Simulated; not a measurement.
**Run report: CuSn₂, single-point calculation**

The run: single-point calculation of CuSn₂ (I4/mmm, 3 atoms in the cell). Method and program: DFT PBEsol, scalar-relativistic, plane waves, PAW, no spin polarisation.

Figures and captions count atoms from 1; the log counts them from 0 in places.

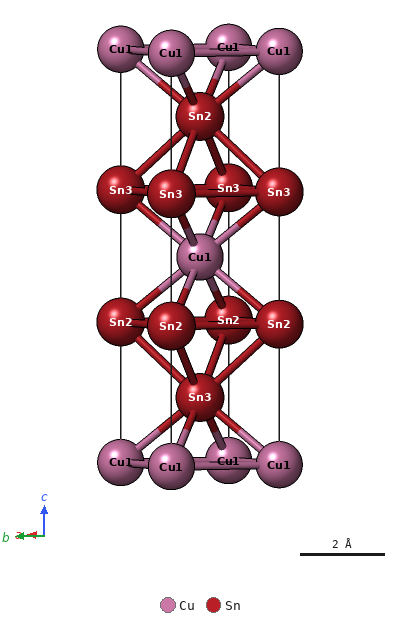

**Figure 1.** The structure (ball-and-stick view of the cell 2 times as large as that of the calculation, set on its symmetry axes, seen at an oblique angle; atoms are numbered from 1 in the order of the input). An atom can appear more than once, as a periodic image. Near neighbours in the periodic cell (some may lie outside the picture): Cu has 4 Cu at 2.84 Å and 8 Sn at 2.55 Å; Sn has 4 Cu at 2.55 Å and 8 Sn at 2.68 to 2.84 Å.

### Results in brief

```csv
quantity,value
outcome,converged
space group (tolerance 0.01 Å),I4/mmm (139)
electrons treated,47
free energy,−18483.1487 eV
Fermi energy,22.848 eV
gap on the k-point mesh,none (metallic)
pressure,99.01 GPa
largest force (length of the vector),3.891 eV/Å
hardware,"2 threads of Oxide Virtual Turin-like (Zen 5), 32 GiB of memory available, shared host"
wall time,5.4 s (CPU time 5.2 s)
peak memory,0.42 GiB
```

### Remarks

The cell is under a pressure of 99 GPa at this level, so it is not at its equilibrium volume.

### The input
```yaml
crystal:
  lattice:
    - [-1.4177777593, 1.4177777593, 4.9233921992]
    - [1.4177777593, -1.4177777593, 4.9233921992]
    - [1.4177777593, 1.4177777593, -4.9233921992]
  atoms:
    - { symbol: Cu, position: [0.0, 0.0, 0.0] }
    - { symbol: Sn, position: [0.34, 0.34, 0.0] }
    - { symbol: Sn, position: [0.66, 0.66, 0.0] }
basis:
  ecutwfc: 420
kpoints:
  mp_grid: { grid: [8, 8, 8] }
hamiltonian:
  xc: pbesol
scf:
  occupations: { method: gaussian, width: 0.1 }
output:
  forces: true
  stress: true
  eigenvalues: true
```

Launch command:
```bash
dft run input.yaml --threads 2 --pin off --max-ram 6144MiB --backend cpu --events-out ev --progress --plain --runs-dir out
```

### Log
```
basis.fft_grid_basis auto: the FFT boxes are laid along the combinations [[1, 0, 1], [0, 1, 1], [0, 0, 1]] of the cell's own vectors, 2.836, 2.836 and 5.316 Å long. The dense box has 20×20×36 points. Along the cell's own vectors, as sized, it would have 36×36×36, 3.24 times as many. Of the 16 symmetry operations that the crystal satisfies within crystal.symmetry.tolerance (time reversal apart; of a slab, those that keep its plane) the dense box along the cell's own vectors carries 16, and the one as laid loses 12 of those. basis.fft_grid_basis: typed keeps the cell's own vectors: state it where this run's energies or levels are differenced outside the engine with another run's, or held beside a run that keeps those vectors.
Engine: dft, x86_64-unknown-linux-gnu
Pseudopotentials: kind: paw
Pseudopotential: Cu, paw, valence charge 19, recommended cutoff 420 eV (normal), Cu.paw
Pseudopotential: Sn, paw, valence charge 14, recommended cutoff 420 eV (normal), Sn.paw
Functional definition: PBEsol
  exchange = pbesol_x
  correlation = pbesol_c
Crystal: 3 atoms, lattice volume = 39.586 Å³
Basis set: ecut = 420 eV, 765 PW (Γ), FFT grids on a1+a3, a2+a3, a3, exchange–correlation on 40×40×72 points (8 copies of the dense FFT grid, shifted against one another)
Bands: 29, of which v1, the nominal top of the filled ones, is band 24 counted from 1 (23 counted from 0)
Symmetry: 16 space group operations
Space group: I4/mmm (ITA 139), of the structure as read, at distance tolerance 3.4e-5 Å
k-points: 59 of 512
Non-local potential: Cu, projectors of the file, l = 0: 3, l = 1: 2, l = 2: 3, l = 3: 1
Non-local potential: Sn, projectors of the file, l = 0: 2, l = 1: 2, l = 2: 2, l = 3: 2
PAW form: soft (Blöchl's): semilocal exchange-correlation on the pseudo side does not see the compensation charge
PAW frozen core: Cu, regenerated for the run's functional, and the local potential with it (the file was generated under x = pbe(κ = 0.804, μ = 0.2195149727645171), c = pbe(β = 0.06672455060314922))
PAW frozen core: Sn, regenerated for the run's functional, and the local potential with it (the file was generated under x = pbe(κ = 0.804, μ = 0.2195149727645171), c = pbe(β = 0.06672455060314922))
PAW one-centre angular grid: Cu, 590 points (default); XC on 64 Gauss nodes
PAW one-centre angular grid: Sn, 590 points (default); XC on 64 Gauss nodes
Initial density: superposition of atomic densities (neutral atoms: chi_scale 0, normalization atom), corrected by the library's trained network
Initial wavefunctions: pseudopotential atomic-orbital guess
Functional: x = pbesol(κ = 0.804, μ = 0.12345679012345678), c = pbesol(β = 0.046)
SCF iter   1: F=—  HF=-18483.160437 eV  |F-HF|=—  |Δ(HF+E_count)|=         —  Δρ=1.29e-2  dr2=3.90e-2  ethr=1.77e-3  ⟨swp⟩=6.8  Hψ=7454  notcnv=0
preconditioner: auto → Kerker (q_TF=auto, 2.807 Å⁻¹)  [metal: Δε(μ)=0.009 eV  Ē_g=19.544 eV  σ=0.100 eV  W_gap=0.05  n_scr=12 (ndim 8)  ℏωp=36.9 eV  f_vac=0.000  D(μ)=1.71/eV (n_scr^D=12)]
SCF iter   2: F=—  HF=-18483.155098 eV  |F-HF|=—  |Δ(HF+E_count)|=   5.34e-3  Δρ=9.14e-3  dr2=2.05e-2  ethr=8.30e-5  ⟨swp⟩=2.0  Hψ=3812  notcnv=0  defer=64
SCF iter   3: F=—  HF=-18483.149715 eV  |F-HF|=—  |Δ(HF+E_count)|=   5.38e-3  Δρ=3.05e-3  dr2=2.52e-3  ethr=4.36e-5  ⟨swp⟩=2.0  Hψ=2939  notcnv=0  defer=64
SCF iter   4: F=—  HF=-18483.148813 eV  |F-HF|=—  |Δ(HF+E_count)|=   9.02e-4  Δρ=7.61e-4  dr2=1.81e-4  ethr=5.36e-6  ⟨swp⟩=2.1  Hψ=2582  notcnv=0  defer=64
SCF iter   5: F=—  HF=-18483.148763 eV  |F-HF|=—  |Δ(HF+E_count)|=   4.97e-5  Δρ=3.56e-4  dr2=3.61e-5  ethr=3.85e-7  ⟨swp⟩=2.0  Hψ=2716  notcnv=0  defer=64
SCF iter   6: F=—  HF=-18483.148747 eV  |F-HF|=—  |Δ(HF+E_count)|=   1.55e-5  Δρ=6.35e-5  dr2=8.04e-7  ethr=7.68e-8  ⟨swp⟩=2.0  Hψ=1990  notcnv=0  defer=64
SCF iter   7: F=—  HF=-18483.148748 eV  |F-HF|=—  |Δ(HF+E_count)|=   4.63e-7  Δρ=4.48e-5  dr2=5.59e-7  ethr=2.13e-10  ⟨swp⟩=9.3  Hψ=9015  notcnv=0
SCF iter   8: F=-18483.148748 eV  HF=-18483.148748 eV  |F-HF|=1.06e-8  |Δ(HF+E_count)|=   9.65e-8  Δρ=4.08e-6  dr2=5.12e-9  ethr=2.13e-10  ⟨swp⟩=3.6  Hψ=6709  notcnv=0
SCF 1 converged in 8 iterations: F = -18483.148748 eV  dr2 = 5.12e-9
  greatest PAW one-centre occupation: 1.000 electrons in one spin orbital (limit 2), on the Cu atom at site 0 (counted from 0), in its partial waves of l = 0
```

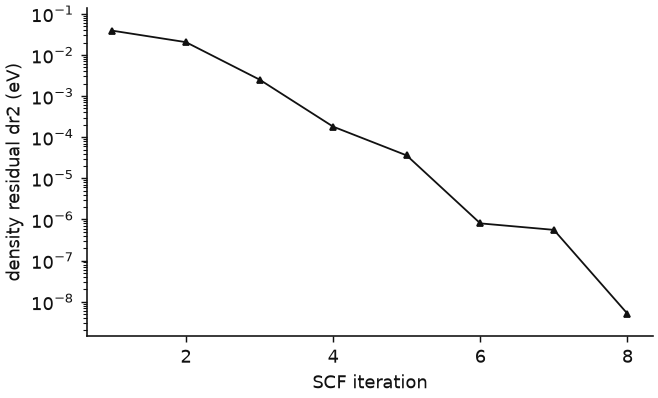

**Figure 2.** Convergence of the self-consistent field: density residual dr2 against the SCF iteration. The residual falls at every step.

```
SCF converged after 8 iterations
Free energy (F): -18483.148748 eV
Harris-Foulkes:  -18483.148748 eV  (|F-HF|=1.06e-8)
Internal energy: -18483.140208 eV  (E = F + TS)
E sigma→0 (E₀):  -18483.144478 eV
Entropy (-TS):   -0.008540 eV (-2.847 meV/atom)
Fermi energy:    22.848366 eV
--- Per-component energies (eV) ---
  E_band       = -146.920884
  E_kinetic    = 704.886917
  E_local      = -5101.141334  (includes V_loc(G=0)·N_el)
  E_nonlocal   = 335.333670
  E_hartree    = 2701.868673
  E_xc         = -861.684337
  E_vxc        = -327.790668  (∫ρ·V_xc dr)
  E_paw        = -9759.062157  (= ΣΔE_a)
  E_vpaw       = -1161.947838  (= ΣTr[D̂ρ^β])
  E_aug_tail   = 0.000265  (compensation charges beyond the density's cutoff)
  E_ewald      = -6504.117787
  E_core_change = 0.775882  (= ΣΔE_core)
  E_smearing   = -0.008540  (= −TS)
  E_closure    = -0.000000  (closes the sum)
  Σ components = -18483.148748   (vs F -18483.148748, Δ=0.00e0)
--- Forces (eV/Å), atoms counted from 1 ---
  atom   1  Cu    -0.00000000     0.00000000    -0.00000000
  atom   2  Sn     0.00000000     0.00000000     3.89054899
  atom   3  Sn     0.00000000    -0.00000000    -3.89054899
  max |Σ_I F_I| component: 4.44e-16 eV/Å
--- Stress (GPa, compression-positive) ---
       94.770858       0.000000       0.000000
        0.000000      94.770858      -0.000000
       -0.000000       0.000000     107.485862
  P = ⅓ Tr σ = 99.0092 GPa (990.092 kbar)
--- Band table (eV; the first three rows and the last of 59) ---
  k-point 0: bands = ["-91.3414", "-48.8797", "-48.8771", "-48.8771", "-0.4263", "-0.1278", "0.0138", "0.1420", "0.1420", "0.3510", "0.3998", "0.7282", "0.7282", "0.7433", "6.2883", "13.6138", "13.7581", "17.1856", "17.9892", "17.9892", "18.3168", "18.4509", "26.7700", "26.7700", "28.4926", "28.4926", "29.9935", "31.0785", "32.5036"]
  k-point 1: bands = ["-91.3411", "-48.8795", "-48.8794", "-48.8792", "-0.2939", "-0.0221", "0.1089", "0.1099", "0.1670", "0.2622", "0.3772", "0.6230", "0.6984", "0.7270", "6.9543", "14.0030", "14.4589", "17.2924", "17.8098", "18.2332", "18.2660", "18.4156", "24.1492", "24.1926", "26.1127", "26.3261", "33.2094", "33.7951", "34.8981"]
  k-point 2: bands = ["-91.3404", "-48.8851", "-48.8850", "-48.8782", "-0.1509", "-0.0457", "0.0449", "0.2370", "0.2677", "0.3358", "0.3475", "0.5244", "0.6506", "0.7318", "8.9635", "15.0871", "15.9854", "17.1670", "17.6232", "17.9637", "18.8501", "19.0972", "21.3652", "21.4402", "23.0942", "24.1379", "30.2260", "33.2685", "33.2960"]
  k-point 58: bands = ["-91.3414", "-48.8797", "-48.8771", "-48.8771", "-0.4418", "-0.2463", "0.0305", "0.1054", "0.1054", "0.4064", "0.4959", "0.7363", "0.7689", "0.7689", "7.1784", "9.4801", "17.1860", "17.4607", "18.0865", "18.0865", "18.4519", "20.5201", "24.9962", "24.9962", "25.9442", "29.9485", "31.1740", "32.9935", "32.9935"]
```

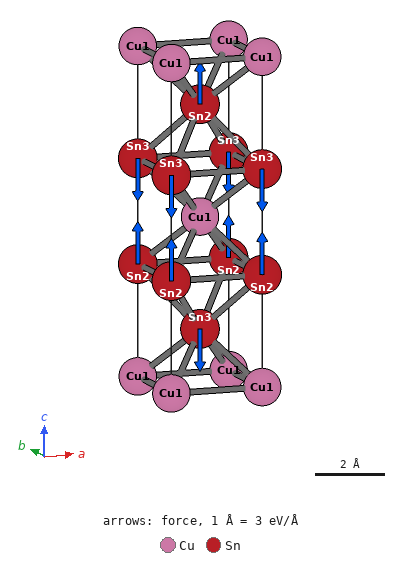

**Figure 3.** Forces on the atoms as blue arrows (ball-and-stick view of the cell 2 times as large as that of the calculation, set on its symmetry axes, seen slightly off an axis; atoms are numbered from 1 in the order of the input). The largest act on Sn2, Sn3 (3.89 eV/Å). The geometry is not a stationary point of this energy.

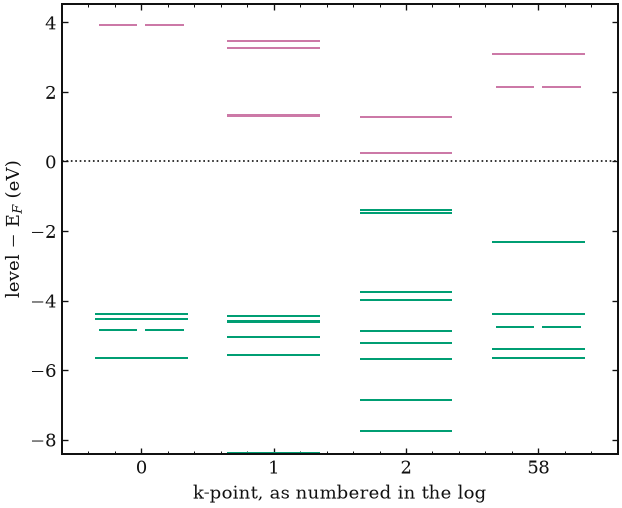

**Figure 4.** Kohn–Sham levels near the Fermi level (dotted) at the few k-points that the log prints; levels within 0.02 eV of each other stand side by side. The system is metallic on the full mesh.
